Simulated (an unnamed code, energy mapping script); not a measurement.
## CrTe in the NiAs structure: J from the energies of magnetic orders

Aim: the exchange couplings of CrTe in the NiAs structure from the energies of a few collinear orders, and the ordering temperature that they give.

Calculated with the unnamed code; HSE06; plane waves, collinear spin, no spin–orbit coupling.

## Step 1: Starting point

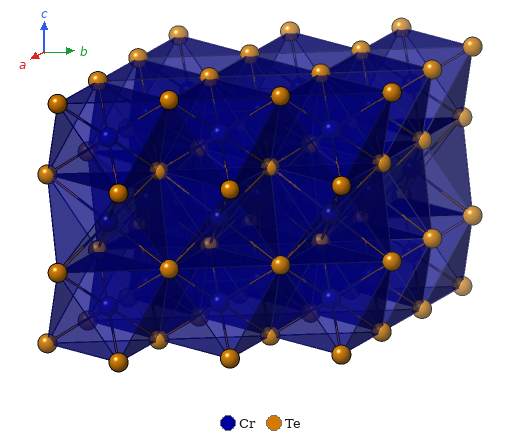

The cell as given, slightly off an axis (chromium blue, tellurium orange). 2×2×1 cells are drawn. Some periodic images of atoms are drawn too.

This cell was built for the study (NiAs prototype, lattice guessed from radii), not taken from an experiment; the compound need not form in this structure.

The cell was relaxed beforehand in the unnamed code under PBE with U = 2.8 eV on Cr d, ortho-atomic projectors, from parallel moments.

Exact exchange localises the open shell without a U to choose, and it is dear.

## Step 2: Run 1 (parallel; cell A, 4 atoms)

The parallel order is the zero of energy for this cell and mesh.

The input, input.yaml:

```yaml
crystal:
  lattice:
    - [4.210589766, 2.9552e-05, 0.0]
    - [-2.105320476, 3.646462927, 0.0]
    - [0.0, 0.0, 6.457606841]
  atoms:
    - { symbol: Cr, position: [0.0, 0.0, 0.0], spin: 3.0 }
    - { symbol: Cr, position: [0.0, 0.0, 0.5], spin: 3.0 }
    - { symbol: Te, position: [0.333333333, 0.666666667, 0.25] }
    - { symbol: Te, position: [0.666666667, 0.333333333, 0.75] }
magnetization:
  spin_polarized: true
kpoints:
  mp_grid: { grid: [5, 5, 3] }
hamiltonian:
  xc: hse06
scf:
  occupations: { method: fermi_dirac, width: 0.05 }
output:
  eigenvalues: true
```

On the command line:

```sh
$ dft run input.yaml --threads 4 --pin off --max-ram 8192MiB --backend cpu --events-out ev --progress --plain --runs-dir out
```

Numbers of over 12 decimals in the logs are rounded to 6 here.

Output:

```text
Engine: dft, aarch64-unknown-linux-gnu
Pseudopotentials: kind: paw
Pseudopotential: Cr, paw, valence charge 14, recommended cutoff 420 eV (normal), Cr.paw
Pseudopotential: Te, paw, valence charge 16, recommended cutoff 420 eV (normal), Te.paw
Functional definition: HSE06
  parameter a = 0.25
  parameter omega = 0.11/bohr
  exchange = pbe_x - a*pbe_x_sr(omega) + a*exact_x_sr(omega)
  correlation = pbe_c
Crystal: 4 atoms, lattice volume = 99.149 Å³
Basis set: ecut = 420 eV, 1923 PW (Γ)
Bands: 40, of which v1, the nominal top of the filled ones, is band 30 counted from 1 (29 counted from 0)
Symmetry: 24 space group operations
Space group: P63/mmc (ITA 194), of the structure as read, at distance tolerance 4.6e-5 Å
Magnetic group: BNS 194.263 (UNI 1493), of the structure as read, at distance tolerance 4.6e-5 Å
k-points: 10 of 75
Non-local potential: Cr, projectors of the file, l = 0: 3, l = 1: 2, l = 2: 3, l = 3: 1
Non-local potential: Te, projectors of the file, l = 0: 2, l = 1: 2, l = 2: 2, l = 3: 2
PAW form: soft (Blöchl's): semilocal exchange-correlation on the pseudo side does not see the compensation charge
PAW frozen core: Cr, regenerated for the run's functional, and the local potential with it (the file was generated under x = pbe(κ = 0.804, μ = 0.219515), c = pbe(β = 0.066725))
PAW frozen core: Te, regenerated for the run's functional, and the local potential with it (the file was generated under x = pbe(κ = 0.804, μ = 0.219515), c = pbe(β = 0.066725))
PAW one-centre angular grid: Cr, 590 points (default); XC on 64 Gauss nodes
PAW one-centre angular grid: Te, 590 points (default); XC on 64 Gauss nodes
Initial density: superposition of atomic densities (chi_scale 0.1, normalization cell)
Starting moments: Σ|m| = 6 μB on 2 of 4 sites
Initial wavefunctions: pseudopotential atomic-orbital guess
Functional: x = pbe(κ = 0.804, μ = 0.219515), c = pbe(β = 0.066725), warm-up for x = pbe(κ = 0.804, μ = 0.219515) + 0.25 (exact − pbe) at short range (hse, ω = 0.207870 Å⁻¹), c = pbe(β = 0.066725); HSE06 as pw.x's `hse` composes it (authors' and Libxc's form: `xc: wpbeh`)
iter 1 solved again at ethr=1.28e-2 eV; its pass at ethr=1.00e-1 eV (dr2=7.71e0 eV) is discarded
SCF iter   1: F=—  HF=-20715.777336 eV  |F-HF|=—  |Δ(HF+E_count)|=         —  Δρ=5.15e-2 (↑5.15e-2 ↓3.50e-2)  dr2=7.86e0  dr2_m=3.57e-1  M=6.866 μB ∫|m|=6.956 μB  β_m=1.00  ethr=1.28e-2  ⟨swp⟩=3.2  Hψ=3817  notcnv=0
preconditioner: auto → Kerker (q_TF=auto, 2.509 Å⁻¹)  [metal: Δε(μ)=0.039 eV  Ē_g=7.023 eV  σ=0.050 eV  W_gap=0.19  n_scr=22 (ndim 8)  ℏωp=18.3 eV  f_vac=0.000  D(μ)=4.70/eV (n_scr^D=36)]
spin=Collinear: Kerker preconditioning applied to the charge; magnetization (m = ρ↑ − ρ↓) channel mixes plain (no charge-response kernel on spin).
SCF iter   2: F=—  HF=-20715.372143 eV  |F-HF|=—  |Δ(HF+E_count)|=   4.05e-1  Δρ=3.06e-2 (↑1.72e-2 ↓3.06e-2)  dr2=7.88e-1  dr2_m=4.33e-1  M=7.554 μB ∫|m|=7.898 μB  β_m=1.00  ethr=1.28e-2  ⟨swp⟩=3.2  Hψ=1761  notcnv=0
SCF iter   3: F=—  HF=-20715.181417 eV  |F-HF|=—  |Δ(HF+E_count)|=   1.91e-1  Δρ=1.24e-2 (↑1.24e-2 ↓9.60e-3)  dr2=1.22e-1  dr2_m=6.68e-2  M=7.756 μB ∫|m|=8.271 μB  β_m=1.00  ethr=1.31e-3  ⟨swp⟩=4.4  Hψ=1971  notcnv=0  defer=3
SCF iter   4: F=—  HF=-20715.220039 eV  |F-HF|=—  |Δ(HF+E_count)|=   3.86e-2  Δρ=3.57e-3 (↑3.57e-3 ↓3.17e-3)  dr2=3.69e-2  dr2_m=8.24e-4  M=7.807 μB ∫|m|=8.363 μB  β_m=1.00  ethr=2.04e-4  ⟨swp⟩=4.0  Hψ=2163  notcnv=0  defer=2
SCF iter   5: F=—  HF=-20715.314085 eV  |F-HF|=—  |Δ(HF+E_count)|=   9.40e-2  Δρ=4.05e-3 (↑4.05e-3 ↓1.71e-3)  dr2=1.23e-2  dr2_m=6.46e-3  M=7.833 μB ∫|m|=8.455 μB  β_m=1.00  ethr=6.16e-5  ⟨swp⟩=4.1  Hψ=2131  notcnv=0  defer=2
SCF iter   6: F=—  HF=-20715.350407 eV  |F-HF|=—  |Δ(HF+E_count)|=   3.63e-2  Δρ=1.44e-3 (↑1.44e-3 ↓2.70e-4)  dr2=3.13e-3  dr2_m=4.72e-4  M=7.844 μB ∫|m|=8.477 μB  β_m=1.00  ethr=2.05e-5  ⟨swp⟩=3.2  Hψ=1692  notcnv=0  defer=2
SCF iter   7: F=—  HF=-20715.379851 eV  |F-HF|=—  |Δ(HF+E_count)|=   2.94e-2  Δρ=3.78e-4 (↑3.78e-4 ↓3.47e-4)  dr2=4.09e-4  dr2_m=1.96e-5  M=7.848 μB ∫|m|=8.482 μB  β_m=0.30  ethr=5.22e-6  ⟨swp⟩=3.0  Hψ=1651  notcnv=0  defer=1
Mixer restart at iter 7: flushing history
spin-set hold released at iteration 7 (site moments contracting): the magnetisation degrees of freedom join the quasi-Newton model from the next iteration; the mixer history was flushed
SCF iter   8: F=—  HF=-20715.397302 eV  |F-HF|=—  |Δ(HF+E_count)|=   1.75e-2  Δρ=4.23e-4 (↑3.14e-4 ↓4.23e-4)  dr2=4.24e-4  dr2_m=3.04e-5  M=7.851 μB ∫|m|=8.487 μB  β_m=0.65  ethr=6.82e-7  ⟨swp⟩=3.2  Hψ=1577  notcnv=0  defer=1
[...]
SCF 1 converged in 16 iterations: F = -20715.414642 eV  dr2 = 3.11e-10
  greatest PAW one-centre occupation: 1.000 electrons in one spin orbital (limit 2), on the Cr atom at site 1 (counted from 0), in its partial waves of l = 0
Initial density: handed on by an earlier stage of this run
Starting moments: Σ|m| = 6 μB on 2 of 4 sites; this step starts from the density that it was given
Initial wavefunctions: those handed on with the density
Functional: x = pbe(κ = 0.804, μ = 0.219515) + 0.25 (exact − pbe) at short range (hse, ω = 0.207870 Å⁻¹), c = pbe(β = 0.066725); HSE06 as pw.x's `hse` composes it (authors' and Libxc's form: `xc: wpbeh`)
Exchange kernel: α = 0.2500, screened, ω = 0.2079 Å⁻¹, Wigner–Seitz truncation, v(0) = 1045.3314 eV·Å³, q-mesh 5×5×3, nearest image of the exchange supercell L = 19.37 Å, pair-density grid 20×20×30, without the augmentation charges, whose exchange is taken in its separable form by FFT convolution over the k-point mesh (sized by the pseudopotential files, 25×25×45 at the most), smooth part of the exact exchange by density-matrix convolution
Frozen-core exchange: fock
[...]
preconditioner: auto → Kerker (q_TF=auto, 2.509 Å⁻¹)  [metal: Δε(μ)=0.068 eV  Ē_g=9.010 eV  σ=0.050 eV  W_gap=0.32  n_scr=22 (ndim 8)  ℏωp=18.3 eV  f_vac=0.012  D(μ)=1.83/eV (n_scr^D=8)]
spin=Collinear: Kerker preconditioning applied to the charge; magnetization (m = ρ↑ − ρ↓) channel mixes plain (no charge-response kernel on spin).
SCF iter   2: F=—  HF=-20723.949449 eV  |F-HF|=—  |Δ(HF+E_count)|=   6.11e-2  Δρ=9.14e-3 (↑9.14e-3 ↓5.66e-3)  dr2=2.45e-2  dr2_m=4.80e-2  M=8.000 μB ∫|m|=9.078 μB  β_m=0.65  ethr=3.04e-5  ⟨swp⟩=3.1  Hψ=1753  notcnv=0
SCF iter   3: F=—  HF=-20723.968524 eV  |F-HF|=—  |Δ(HF+E_count)|=   1.91e-2  Δρ=6.69e-4 (↑4.48e-4 ↓6.69e-4)  dr2=8.70e-4  dr2_m=1.15e-4  M=8.000 μB ∫|m|=9.202 μB  β_m=0.77  ethr=3.03e-5  ⟨swp⟩=4.0  Hψ=2284  notcnv=0
SCF iter   4: F=—  HF=-20723.969100 eV  |F-HF|=—  |Δ(HF+E_count)|=   5.75e-4  Δρ=4.53e-4 (↑4.53e-4 ↓3.24e-4)  dr2=4.58e-4  dr2_m=3.80e-5  M=8.000 μB ∫|m|=9.206 μB  β_m=0.89  ethr=1.36e-6  ⟨swp⟩=4.1  Hψ=1985  notcnv=0
SCF iter   5: F=—  HF=-20723.969146 eV  |F-HF|=—  |Δ(HF+E_count)|=   4.64e-5  Δρ=4.23e-4 (↑4.23e-4 ↓1.35e-4)  dr2=1.39e-4  dr2_m=5.34e-5  M=8.000 μB ∫|m|=9.216 μB  β_m=0.80  ethr=7.32e-7  ⟨swp⟩=3.3  Hψ=1810  notcnv=0  defer=1
SCF iter   6: F=-20723.969107 eV  HF=-20723.969116 eV  |F-HF|=9.23e-6  |Δ(HF+E_count)|=   2.97e-5  Δρ=1.45e-4 (↑1.45e-4 ↓4.99e-5)  dr2=2.05e-5  dr2_m=6.22e-6  M=8.000 μB ∫|m|=9.219 μB  ethr=2.09e-7  ⟨swp⟩=3.1  Hψ=1702  notcnv=0
SCF 2 stopped early in 6 iterations: F = -20723.969107 eV  dr2 = 2.05e-5
  greatest PAW one-centre occupation: 1.001 electrons in one spin orbital (limit 2), on the Cr atom at site 1 (counted from 0), in its partial waves of l = 1
hybrid outer 1: dexx = +8.344e-2 eV, tail = 3.29e-4 eV
Exchange kernel: α = 0.2500, screened, ω = 0.2079 Å⁻¹, Wigner–Seitz truncation, v(0) = 1045.3314 eV·Å³, q-mesh 5×5×3, nearest image of the exchange supercell L = 19.37 Å, pair-density grid 20×20×30, without the augmentation charges, whose exchange is taken in its separable form by FFT convolution over the k-point mesh (sized by the pseudopotential files, 25×25×45 at the most), smooth part of the exact exchange by density-matrix convolution
Frozen-core exchange: fock
SCF iter   1: F=—  HF=-20723.968516 eV  |F-HF|=—  |Δ(HF+E_count)|=         —  Δρ=7.45e-5 (↑7.45e-5 ↓3.15e-5)  dr2=1.04e-5  dr2_m=1.51e-6  M=8.000 μB ∫|m|=9.219 μB  β_m=0.30  ethr=2.74e-6  ⟨swp⟩=4.8  Hψ=1937  notcnv=0
preconditioner: auto → Kerker (q_TF=auto, 2.509 Å⁻¹)  [metal: Δε(μ)=0.098 eV  Ē_g=9.181 eV  σ=0.050 eV  W_gap=0.44  n_scr=22 (ndim 8)  ℏωp=18.3 eV  f_vac=0.013  D(μ)=1.58/eV (n_scr^D=2)]
spin=Collinear: Kerker preconditioning applied to the charge; magnetization (m = ρ↑ − ρ↓) channel mixes plain (no charge-response kernel on spin).
SCF iter   2: F=—  HF=-20723.968514 eV  |F-HF|=—  |Δ(HF+E_count)|=   1.84e-6  Δρ=4.00e-5 (↑4.00e-5 ↓3.06e-5)  dr2=4.69e-6  dr2_m=5.46e-7  M=8.000 μB ∫|m|=9.219 μB  β_m=0.46  ethr=1.69e-8  ⟨swp⟩=3.9  Hψ=1873  notcnv=0  defer=1
SCF iter   3: F=—  HF=-20723.968514 eV  |F-HF|=—  |Δ(HF+E_count)|=   3.14e-7  Δρ=2.24e-5 (↑2.24e-5 ↓1.41e-5)  dr2=6.55e-7  dr2_m=1.45e-7  M=8.000 μB ∫|m|=9.218 μB  β_m=0.67  ethr=7.78e-9  ⟨swp⟩=3.4  Hψ=1584  notcnv=0  defer=7
SCF iter   4: F=—  HF=-20723.968514 eV  |F-HF|=—  |Δ(HF+E_count)|=   2.62e-8  Δρ=6.80e-6 (↑5.91e-6 ↓6.80e-6)  dr2=2.14e-7  dr2_m=1.49e-8  M=8.000 μB ∫|m|=9.218 μB  β_m=0.67  ethr=1.03e-9  ⟨swp⟩=4.2  Hψ=2017  notcnv=0  defer=4
SCF iter   5: F=-20723.968514 eV  HF=-20723.968514 eV  |F-HF|=7.73e-9  |Δ(HF+E_count)|=   2.19e-8  Δρ=3.11e-6 (↑3.11e-6 ↓2.87e-6)  dr2=5.04e-8  dr2_m=2.43e-9  M=8.000 μB ∫|m|=9.218 μB  ethr=3.53e-10  ⟨swp⟩=3.2  Hψ=1595  notcnv=0  defer=10
SCF 3 converged in 5 iterations: F = -20723.968514 eV  dr2 = 5.04e-8
hybrid outer 2: dexx = +3.570e-6 eV, tail = 2.33e-7 eV, Δε = 1.08e-2 eV (about 4.20e-4 eV left of the loop's levels)
this state was not tested for a lower state beside it, because the functional holds exact exchange (a hybrid, or Hartree-Fock), whose exchange loop this test does not read (fock_operator); the stability check (scf.self_checks: high) cannot read this state: a pseudopotential is PAW: the check reads norm-conserving sets alone
hybrid SCF converged: 2 outer / 11 inner (+16 warm-up), last move |dexx| = 3.57e-6 eV, tail = 2.33e-7 eV
Magnetization: 8.0000 μB (34.0000 up, 26.0000 down)
Absolute magnetization: 9.2255 μB (∫|ρ↑−ρ↓|, with the PAW one-centre terms)
Spin contamination: 0.4336 ħ² per cell (⟨S²⟩ above its minimum at these occupations)
Per-site moments (μB) at R_I (Å): [(3.982240, 1.203764), (3.982240, 1.203764), (-0.240153, 1.203764), (-0.240153, 1.203764)]
Free energy (F): -20723.968519 eV
Frozen-core exchange: fock
Harris-Foulkes:  -20723.968519 eV  (|F-HF|=7.73e-9)
Internal energy: -20723.955979 eV  (E = F + TS)
E sigma→0 (E₀):  -20723.962249 eV
Entropy (-TS):   -0.012540 eV (-3.135 meV/atom)
Fermi energy:    10.614320 eV
--- Per-component energies (eV) ---
  E_band       = -1119.935399
  E_kinetic    = 1046.532436
  E_local      = -5794.706370  (includes V_loc(G=0)·N_el)
  E_nonlocal   = -447.912909
  E_hartree    = 3020.808570
  E_xc         = -419.502738
  E_vxc        = -444.618824  (∫ρ·V_xc dr)
  E_exx        = -204.634178  (= α·E_x^exact, valence–valence)
  E_paw        = -11639.273574  (= ΣΔE_a)
  E_vpaw       = -1111.572659  (= ΣTr[D̂ρ^β])
  E_aug_tail   = 0.000366  (compensation charges beyond the density's cutoff)
  E_ewald      = -6284.523709
  E_core_change = -0.743874  (= ΣΔE_core)
  E_smearing   = -0.012540  (= −TS)
  E_closure    = -0.000000  (closes the sum)
  Σ components = -20723.968519   (vs F -20723.968519, Δ=0.00e0)
--- Band table (eV; the first three rows and the last of 20) ---
  k-point 0 ↑: bands = [... 26 lower, 7.7105, 7.7105, 8.7115, 8.7115, 9.1250, 9.4742, 9.4742, 10.3390, ... 6 higher]
  k-point 1 ↑: bands = [... 26 lower, 7.5603, 7.5603, 7.9599, 7.9599, 8.6374, 8.7172, 10.6848, 10.6848, ... 6 higher]
  k-point 2 ↑: bands = [... 26 lower, 7.3449, 7.8222, 8.2810, 8.2833, 8.7160, 9.0337, 9.0710, 10.8083, ... 6 higher]
  k-point 9 ↓: bands = [... 26 lower, 13.1235, 13.5284, 14.1895, 14.2648, 14.6351, 14.7988, 15.1278, 15.1905, ... 6 higher]
```

Run time: 32 s. Hardware: 4 threads of Arm Neoverse V1, shared host; peak memory 1.6 GiB.

Spin moment in the sphere by atom:

| atom | spin moment in the sphere (μB) |
| --- | --- |
| Cr1 | 3.98 |
| Cr2 | 3.98 |
| Te3 | -0.24 |
| Te4 | -0.24 |

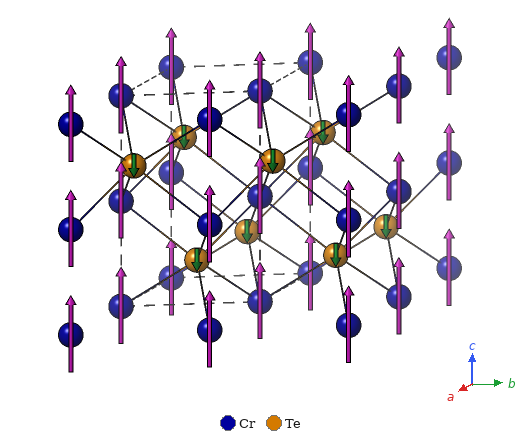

Spin moment in the sphere as arrows, the longest 3.98 μB. Up and down stand for the sign. Arrows give size and sign along the axis of quantisation, drawn up and down the page. Each arrow also spans its atom, so small moments look longer than they are. The two directions have two colours. Bonds to atoms that aren't drawn are left out. 2×2×1 cells are drawn. Some periodic images of atoms are drawn too.

The run ends ferromagnetic.

## Step 3: Run 2 (compensated +−; cell A, 4 atoms)

This order reverses 2 of the 2 neighbours at 3.23 Å and 0 of the 6 neighbours at 4.21 Å, counted for an average magnetic atom.

Edit input.yaml of step 2 so:

```diff
@@ -7,3 +7,3 @@
     - { symbol: Cr, position: [0.0, 0.0, 0.0], spin: 3.0 }
-    - { symbol: Cr, position: [0.0, 0.0, 0.5], spin: 3.0 }
+    - { symbol: Cr, position: [0.0, 0.0, 0.5], spin: -3.0 }
     - { symbol: Te, position: [0.333333333, 0.666666667, 0.25] }
```

Output:

```text
[...]
Crystal: 4 atoms, lattice volume = 99.149 Å³
Basis set: ecut = 420 eV, 1923 PW (Γ)
Bands: 40, of which v1, the nominal top of the filled ones, is band 30 counted from 1 (29 counted from 0)
Symmetry: 12 space group operations
[...]
k-points: 12 of 75
[...]
Starting moments: Σ|m| = 6 μB on 2 of 4 sites
Starting magnetic order: altermagnet, g-wave, bulk spin-momentum locking; spin-degenerate planes through Γ normal to [0 0 1], [1 -1 0], [1 2 0], [2 1 0] of the run's lattice
[...]
SCF iter  11: F=—  HF=-20715.146172 eV  |F-HF|=—  |Δ(HF+E_count)|=   1.62e-5  Δρ=1.11e-4 (↑6.44e-5 ↓1.11e-4)  dr2=1.85e-5  dr2_m=4.99e-6  M=-0.001 μB ∫|m|=7.865 μB  β_m=0.81  ethr=3.43e-8  ⟨swp⟩=3.0  Hψ=3467  notcnv=0
eigensolver tolerance schedule: the retry pair's looser diagonalisation over-reported the residual by 0.11 of it (diagonalisation noise at 0.12 of the residual, at the tolerance the schedule requests for it); recorded, not acted on — ethr = c·dr2/N_el stays at c = 1.0e-1
SCF iter  12: F=—  HF=-20715.146177 eV  |F-HF|=—  |Δ(HF+E_count)|=   5.36e-6  Δρ=6.75e-5 (↑3.06e-5 ↓6.75e-5)  dr2=7.81e-6  dr2_m=1.23e-6  M=-0.000 μB ∫|m|=7.866 μB  β_m=0.75  ethr=3.09e-8  ⟨swp⟩=3.0  Hψ=1886  notcnv=0
[...]
SCF iter  17: F=-20715.146178 eV  HF=-20715.146178 eV  |F-HF|=9.46e-11  |Δ(HF+E_count)|=  3.97e-10  Δρ=2.30e-7 (↑2.30e-7 ↓1.54e-7)  dr2=1.30e-10  dr2_m=5.15e-12  M=-0.000 μB ∫|m|=7.866 μB  ethr=3.89e-12  ⟨swp⟩=3.8  Hψ=2254  notcnv=0
SCF 1 converged in 17 iterations: F = -20715.146178 eV  dr2 = 1.30e-10
[...]
Frozen-core exchange: fock
[...]
SCF 2 stopped early in 7 iterations: F = -20723.381403 eV  dr2 = 8.13e-6
[...]
hybrid outer 1: dexx = +1.255e-1 eV, tail = 3.54e-4 eV
[...]
Frozen-core exchange: fock
[...]
SCF 3 converged in 6 iterations: F = -20723.380344 eV  dr2 = 6.06e-8
[...]
Magnetization: -0.0001 μB (30.0000 up, 30.0000 down)
Absolute magnetization: 8.6676 μB (∫|ρ↑−ρ↓|, with the PAW one-centre terms)
[...]
Per-site moments (μB) at R_I (Å): [(3.922867, 1.203764), (-3.922921, 1.203764), (-3.3401291211830863e-6, 1.203764), (-3.340129121363218e-6, 1.203764)]
Free energy (F): -20723.380344 eV
Frozen-core exchange: fock
[...]
Internal energy: -20723.359864 eV  (E = F + TS)
E sigma→0 (E₀):  -20723.370104 eV
Entropy (-TS):   -0.020480 eV (-5.120 meV/atom)
Fermi energy:    10.431009 eV
[...]
--- Band table (eV; the first three rows and the last of 24) ---
  k-point 0 ↑: bands = [... 26 lower, 9.3398, 9.3398, 10.0736, 10.2572, 10.2572, 13.5414, 13.5429, 14.0544, ... 6 higher]
  k-point 1 ↑: bands = [... 26 lower, 8.5680, 8.6026, 8.6026, 11.0763, 11.0763, 12.9751, 13.7177, 13.7177, ... 6 higher]
  k-point 2 ↑: bands = [... 26 lower, 8.1118, 8.7197, 8.7416, 10.5450, 10.9563, 13.3325, 14.2967, 14.3771, ... 6 higher]
  k-point 11 ↓: bands = [... 26 lower, 7.8203, 7.9371, 8.0910, 10.1973, 10.7382, 13.1334, 14.2754, 14.4265, ... 6 higher]
```

The job ended after 43 s (4 threads; peak memory 1.7 GiB; 2.6 min of CPU time).

Spin moment in the sphere by atom:

| atom | spin moment in the sphere (μB) |
| --- | --- |
| Cr1 | 3.92 |
| Cr2 | -3.92 |
| Te3 | 0.00 |
| Te4 | 0.00 |

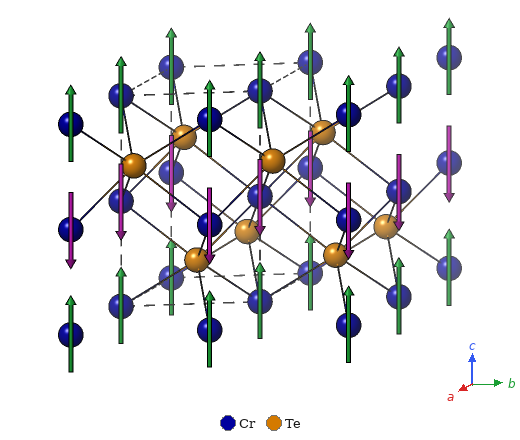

Spin moment in the sphere as arrows, the longest 3.92 μB. Up and down stand for the sign. Arrows give size and sign along the axis of quantisation, drawn up and down the page. The two directions have two colours. Bonds to atoms that aren't drawn are left out. 2×2×1 cells are drawn. Some periodic images of atoms are drawn too.

The run ends antiferromagnetic, 296.07 meV a magnetic atom above the parallel order of its cell (energies taken at zero occupation width, not the printed F).

(Part 1 of 2 ends here.)

[Logs and program files are shortened in this print: banners, set-up blocks, solver, clock and traceback lines can be left out without a mark of their own.]

[Logs are printed without paths, hosts, clocks, repeated set-up lines and the standing remarks that a program may print on its own settings, such as how far it seeks lower states.]

[Hosts, paths, dates, database ids (printed as entryN), source tags and the programs' standing remarks are cut or masked in the printed files.]

[Where a cell is said to come from a database of computed structures, the database is the Materials Project.]
